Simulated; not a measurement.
Input of the run:

```
crystal:
  lattice:
    - [0.0, 2.693988, 2.693988]
    - [2.693988, 0.0, 2.693988]
    - [2.693988, 2.693988, 0.0]
  atoms:
    - { symbol: Be, position: [0.0, 0.0, 0.0] }
    - { symbol: Sb, position: [0.5, 0.5, 0.5] }
  symmetry: { tolerance: 0.0003 }
kpoints:
  mp_grid: { grid: [11, 11, 11], shift: [0, 0, 0] }
  band_path:
    path:
      - [0.0, 0.0, 0.0]
      - [0.5, 0.0, 0.5]
      - [0.625, 0.25, 0.625]
      - [0.375, 0.375, 0.75]
      - [0.0, 0.0, 0.0]
      - [0.5, 0.5, 0.5]
      - [0.5, 0.25, 0.75]
      - [0.5, 0.0, 0.5]
    npoints: 8
magnetization:
  spin_polarized: false
scf:
  occupations: { method: fermi_dirac, width: 0.0406 }
  lower_state_search: "off"
  max_iter: 200
hamiltonian:
  pseudopotentials: { kind: paw }
  xc: pbe
basis:
  ecutwfc: 420
  fft_grid_basis: typed
output:
  forces: true
  stress: true
  eigenvalues: true
  bader: true
  populations: true
  elf: true
  write_potential: true
  volumetric_format: npy
  dos:
    e_range: [-12, 8]
    de: 0.05
    projected: { site_lists: { Be: [Be], Sb: [Sb] } }
checkpoint:
  read: saved_state
```

What does the calculation give for the electronic structure? The path is Γ–X–U–K–Γ–L–W–X.

A metal: 4 bands cross the Fermi level along this path. Bands cross the Fermi level on Γ–X, X–U, K–Γ, Γ–L, L–W and W–X, and not on U–K. At L the nearest levels lie 5.99 eV below and 1.37 eV above the Fermi level.

The structure was built from a prototype or by substitution, so it need not be a known phase.

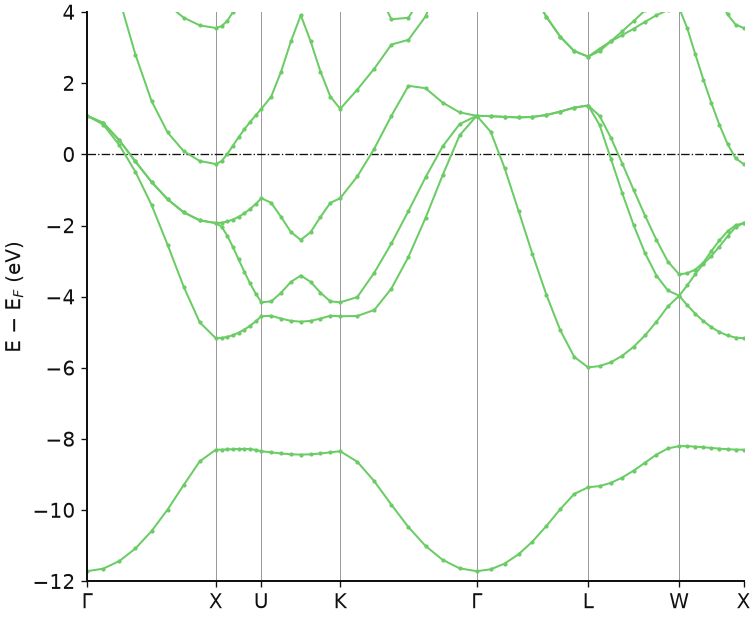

Band structure. Energies are counted from the Fermi level. The path runs straight from each named point to the next.

Time and hardware: the run behind this (2 atoms in its input) took 11 s on one thread (processor not recorded). The program was a development build.
